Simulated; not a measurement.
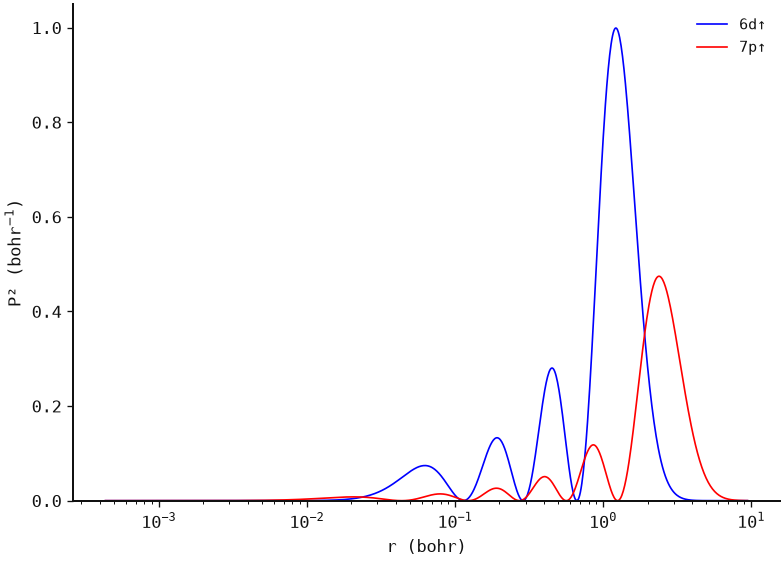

Atomic moscovium (Mc); electrons: [Rn] 5f13.5 6d8 7s2 7p5.5 (5f: 7 up, 6.5 down, 6d: 5 up, 3 down, 7p: 3 up, 2.5 down). Level of theory: scalar-relativistic Kohn-Sham, LDA (Slater exchange, Perdew-Wang correlation), spin-polarised, spherical densities, finite nucleus. Computed with the in-house radial solver.

```
Z 115
configuration [Rn] 5f13.5 6d8 7s2 7p5.5
relativity scalar-relativistic
functional lda,pw
spin polarised
nucleus finite rms 6.1036 fm
c 137.035999084
```

The plot shows the radial probability densities P² of 7p up and 6d up.

> Read the plot.

6d up: outer maximum at 1.22 bohr, ⟨r⟩ = 1.39 bohr, 3 nodes, eigenvalue −31.5 eV; 7p up: outer maximum at 2.39 bohr, ⟨r⟩ = 2.83 bohr, 5 nodes, eigenvalue −6.91 eV.

Run time: the run behind this took 0.35 s (wall time) on one thread (processor not recorded).
